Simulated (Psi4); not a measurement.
# RbF (SMILES [F][Rb]): BCCD/def2-SVPD (core potential)

Aim: the vertical singlet–triplet gap of RbF at BCCD/def2-SVPD (core potential), from 2 runs. 

The results are computed with Psi4 1.11.

1 further run of the same task is left out (it didn't finish).

## Step 1: The system as given

RbF: 2 atoms, total charge 0, spin state singlet. As SMILES, `[F][Rb]`. The shape comes from GFN2-xTB, which is rough for such elements, and wasn't checked as a minimum.

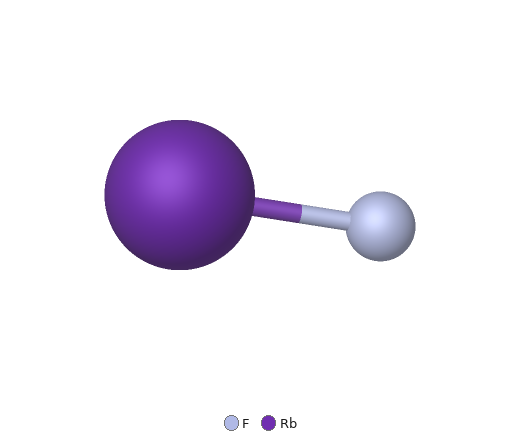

The structure, seen from a chosen angle (fluorine light blue, rubidium purple).

## Step 2: A single-point energy at BCCD/def2-SVPD (core potential)

File frb.xyz:

```xyz
2
FRb
F      0.000000     0.000000     0.000000
Rb     0.000000     0.000000     2.197590
```

File job.py:

```python
import psi4

psi4.set_memory(1600000000)
psi4.set_num_threads(1)
psi4.core.set_output_file('psi4.out', False)

with open('frb.xyz') as f:
    atoms = ''.join(f.readlines()[2:])
molecule = psi4.geometry('0 1\n' + atoms + 'symmetry c1\nno_reorient\nno_com')

options = {'basis': 'def2-SVPD', 'scf_type': 'pk', 'num_frozen_docc': 1}
psi4.set_options(options)

energy_value = psi4.energy('bccd')
print(f'total energy {energy_value:.8f} hartree = {energy_value * 27.211386:.5f} eV')
```

On the command line:

```sh
$ python job.py
```

psi4.out:

```text
[...]
    !!!  WARNING: ECP capability is in beta. Please check occupations closely.  !!!
[...]
  Running in c1 symmetry.
[...]
  Nuclear repulsion =   19.504709278923730
[...]
  Multiplicity = 1
[...]
  Nalpha       = 9
  Nbeta        = 9
[...]
    Number of basis functions: 50
[...]
   @RHF iter   1:  -123.09029675988931   -1.02061e+00   1.03337e-02 ADIIS/DIIS
[...]
   @RHF iter  10:  -123.20090121107656   -4.40536e-13   2.62749e-09 DIIS
[...]
    Orbital Energies [Eh]
    ---------------------
    Doubly Occupied:
       1A    -26.057012     2A     -1.540537     3A     -1.296584
       4A     -0.777325     5A     -0.777325     6A     -0.767617
       7A     -0.421273     8A     -0.421273     9A     -0.416767
[...]
  @RHF Final Energy:  -123.20090121107656
   => Energetics <=
    Nuclear Repulsion Energy =             19.5047092789237304
    One-Electron Energy =                -220.4597933912829149
    Two-Electron Energy =                  77.7541829012826184
    Total Energy =                       -123.2009012110765553
[...]
 Multipole Moments:
 ------------------------------------------------------------------------------------
     Multipole            Electronic (a.u.)      Nuclear  (a.u.)        Total (a.u.)
 ------------------------------------------------------------------------------------
 L = 1.  Multiply by 2.5417464519 to convert [e a0] to [Debye]
 Dipole X            :         -0.0000000            0.0000000           -0.0000000
 Dipole Y            :         -0.0000000            0.0000000           -0.0000000
 Dipole Z            :        -33.9879144           37.3755891            3.3876747
 Magnitude           :                                                    3.3876747
[...]
      * MP2 total energy                      = -123.473896140928801
[...]
      * CCSD total energy                     = -123.478154983060875
[...]
      * MP2 total energy                      = -123.484635653396282
[...]
      * CCSD total energy                     = -123.476793336802473
[...]
      * MP2 total energy                      = -123.484692375073521
[...]
      * CCSD total energy                     = -123.476786898896762
[...]
```

The script printed:

```text
total energy -123.47678690 hartree = -3359.97451 eV
```

Run time: 26 s. Hardware: 1 thread of Intel Xeon Platinum 8488C (Sapphire Rapids), shared host; peak memory 0.26 GiB.

## Step 3: The triplet

frb.xyz is that of step 2.

File job.py:

```python
import psi4

psi4.set_memory(1600000000)
psi4.set_num_threads(1)
psi4.set_output_file('output.dat', False)

with open('frb.xyz') as f:
    atoms = ''.join(f.readlines()[2:])
m = psi4.geometry('0 3\n' + atoms + 'symmetry c1\nno_reorient\nno_com')

options = {'basis': 'def2-SVPD', 'reference': 'uhf', 'scf_type': 'pk', 'num_frozen_docc': 1}
psi4.set_options(options)

e_tot = psi4.energy('bccd', molecule=m)
print('E =', round(e_tot, 9))
for k, v in sorted(psi4.core.scalar_variables().items()):
    print(f'{k:45s} {v:18.10f}')
```

On the command line:

```sh
$ python job.py
```

output.dat:

```text
[...]
    !!!  WARNING: ECP capability is in beta. Please check occupations closely.  !!!
[...]
  Running in c1 symmetry.
[...]
  Nuclear repulsion =   19.504709278923730
[...]
  Multiplicity = 3
[...]
  Nalpha       = 10
  Nbeta        = 8
[...]
    Number of basis functions: 50
[...]
   @UHF iter   1:  -122.98428232783944   -9.14595e-01   4.38265e-03 ADIIS/DIIS
[...]
   @UHF iter  13:  -123.05212830557285   -3.01270e-12   4.35871e-09 DIIS
[...]
   @S^2 Observed:                2.004302671E+00
[...]
    Orbital Energies [Eh]
    ---------------------
    Alpha Occupied:
       1A    -26.483109     2A     -1.736804     3A     -1.587940
       4A     -0.971066     5A     -0.835168     6A     -0.835168
       7A     -0.797166     8A     -0.797166     9A     -0.780097
      10A     -0.133216
    Alpha Virtual:
      11A      0.005858    12A      0.005858    13A      0.006869
      14A      0.030399    15A      0.030399    16A      0.035790
      17A      0.056710    18A      0.070958    19A      0.070958
      20A      0.073550    21A      0.073550    22A      0.077674
      23A      0.249474    24A      0.260516    25A      0.260516
[...]
  @UHF Final Energy:  -123.05212830557285
   => Energetics <=
    Nuclear Repulsion Energy =             19.5047092789237304
    One-Electron Energy =                -216.6320881801502196
    Two-Electron Energy =                  74.0752505956536282
    Total Energy =                       -123.0521283055728503
  UHF NO Occupations:
  HONO-2 :    8  A 1.9987713
  HONO-1 :    9  A 1.0000000
[...]
 Multipole Moments:
 ------------------------------------------------------------------------------------
     Multipole            Electronic (a.u.)      Nuclear  (a.u.)        Total (a.u.)
 ------------------------------------------------------------------------------------
 L = 1.  Multiply by 2.5417464519 to convert [e a0] to [Debye]
 Dipole X            :          0.0000000            0.0000000            0.0000000
 Dipole Y            :          0.0000000            0.0000000            0.0000000
 Dipole Z            :        -38.3819090           37.3755891           -1.0063199
 Magnitude           :                                                    1.0063199
[...]
      * MP2 total energy                      = -123.259132707206291
[...]
      * CCSD total energy                     = -123.278345306268562
[...]
      * MP2 total energy                      = -123.266639350671085
[...]
      * CCSD total energy                     = -123.277682779740744
[...]
      * MP2 total energy                      = -123.266701047647658
[...]
      * CCSD total energy                     = -123.277673571975782
[...]
```

The script printed:

```text
E = -123.277673572
BCCD CORRELATION ENERGY                            -0.2255452664
BCCD TOTAL ENERGY                                -123.2776735720
BRUECKNER CONVERGED                                 1.0000000000
CC D1 DIAGNOSTIC                                    0.0000000000
CC D2 DIAGNOSTIC                                    0.0000000000
CC NEW D1 DIAGNOSTIC                                0.0000000000
CC T1 DIAGNOSTIC                                    0.0000278818
CCSD CORRELATION ENERGY                            -0.2262170007
CCSD DOUBLES ENERGY                                -0.2262170007
CCSD ITERATIONS                                    20.0000000000
CCSD OPPOSITE-SPIN CORRELATION ENERGY              -0.1691006817
CCSD SAME-SPIN CORRELATION ENERGY                  -0.0571163190
CCSD SINGLES ENERGY                                -0.0000000000
CCSD TOTAL ENERGY                                -123.2783453063
CURRENT CORRELATION ENERGY                         -0.2255452664
CURRENT ENERGY                                   -123.2776735720
CURRENT REFERENCE ENERGY                         -123.0521283056
DD SOLVATION ENERGY                                 0.0000000000
HF KINETIC ENERGY                                 106.9728229762
HF POTENTIAL ENERGY                              -230.0249512817
HF TOTAL ENERGY                                  -123.0521283056
HF VIRIAL RATIO                                     2.1503120595
MP2 CORRELATION ENERGY                             -0.2070044016
MP2 DOUBLES ENERGY                                 -0.2070044016
MP2 OPPOSITE-SPIN CORRELATION ENERGY               -0.1503580335
MP2 SAME-SPIN CORRELATION ENERGY                   -0.0566463682
MP2 SINGLES ENERGY                                 -0.0000000000
MP2 TOTAL ENERGY                                 -123.2591327072
NUCLEAR REPULSION ENERGY                           19.5047092789
ONE-ELECTRON ENERGY                              -216.6320881802
PCM POLARIZATION ENERGY                             0.0000000000
PE ENERGY                                           0.0000000000
SCF ITERATION ENERGY                             -123.0521283056
SCF ITERATIONS                                     13.0000000000
SCF TOTAL ENERGY                                 -123.0521283056
TWO-ELECTRON ENERGY                                74.0752505957
```

Run time: 36 s. Hardware: 1 thread of Intel Xeon Platinum 8488C (Sapphire Rapids), shared host; peak memory 0.26 GiB.

## Step 4: Results

At BCCD/def2-SVPD (core potential), 1 core orbital frozen:

| quantity | value |
| --- | --- |
| singlet: total energy | -123.47679 Eh |
| singlet: HOMO energy (Hartree–Fock orbitals) | -11.34 eV |
| singlet: LUMO energy (Hartree–Fock orbitals) | -0.09 eV |
| singlet: HOMO–LUMO gap (Hartree–Fock orbitals) | 11.25 eV |
| singlet: correlation energy (1 core orbital frozen) | -275.9 mEh |
| triplet: total energy | -123.27767 Eh |
| triplet: HOMO energy (Hartree–Fock orbitals) (highest over α and β) | -3.62 eV |
| triplet: LUMO energy (Hartree–Fock orbitals) (lowest over α and β) | -0.83 eV |
| triplet: correlation energy (1 core orbital frozen) | -225.5 mEh |
| triplet: ⟨S²⟩ of the reference determinant | 2.004 |
| vertical energy of the triplet above the singlet | 5.418 eV |

At this shape the triplet lies 5.42 eV (523 kJ/mol) above the singlet.
